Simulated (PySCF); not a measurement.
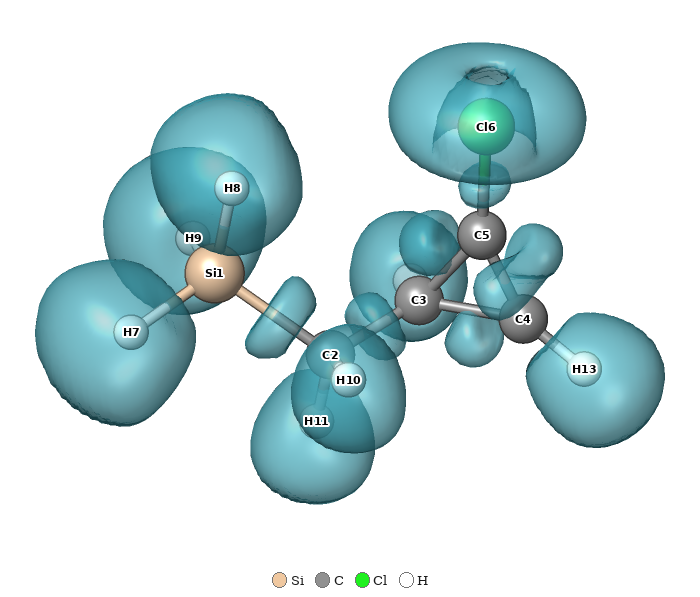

Figure. C4H7ClSi. Isosurface of the electron localisation function at 0.8 (cyan), seen at a tilt. Only the valence region is drawn (cores and ρ < 0.01 e/Å³ removed).

Geometry: GFN2-xTB.

These are results of PBE0/pcSseg-1, SCF density, gas phase, non-relativistic (PySCF), not measurements.

```yaml
atoms:
  - { symbol: Si, position_ang: [-1.8809, 0.2803, 0.5053] }
  - { symbol: C, position_ang: [-0.4936, -0.6230, -0.4385] }
  - { symbol: C, position_ang: [0.7373, 0.2390, -0.6044] }
  - { symbol: C, position_ang: [2.1311, -0.3638, -0.5619] }
  - { symbol: C, position_ang: [1.7607, 0.3253, 0.4786] }
  - { symbol: Cl, position_ang: [2.0871, 0.9269, 2.0127] }
  - { symbol: H, position_ang: [-3.0587, -0.5872, 0.5637] }
  - { symbol: H, position_ang: [-1.4249, 0.5913, 1.8594] }
  - { symbol: H, position_ang: [-2.2170, 1.5171, -0.2025] }
  - { symbol: H, position_ang: [-0.2185, -1.5366, 0.0914] }
  - { symbol: H, position_ang: [-0.8501, -0.9259, -1.4255] }
  - { symbol: H, position_ang: [0.5707, 1.1144, -1.2293] }
  - { symbol: H, position_ang: [2.8524, -0.9573, -1.0668] }
```

**Identify the bonds, lone pairs and shells in this picture.**

The surface consists of four regions between bonded C–C atoms (shared pairs), one region between bonded C–Cl atoms (shared pairs), one region between bonded C–Si atoms (shared pairs), seven regions around hydrogen nuclei and one ring or bowl of non-bonding electrons around Cl.

Values along some short contacts:
C–C (1.30 Å): the ELF peaks at about 0.85 between the atoms (a multiple bond). C–Cl (1.68 Å): the ELF peaks at about 0.90 between the atoms, as expected for localised, covalent bonding.

Cost: the PBE0/pcSseg-1 NMR shielding run behind this (13 atoms in its input) took 66 s on one thread of Intel Xeon at 2.5 GHz, with a peak memory of 0.71 GiB. The host was shared with other jobs, which can slow a run.
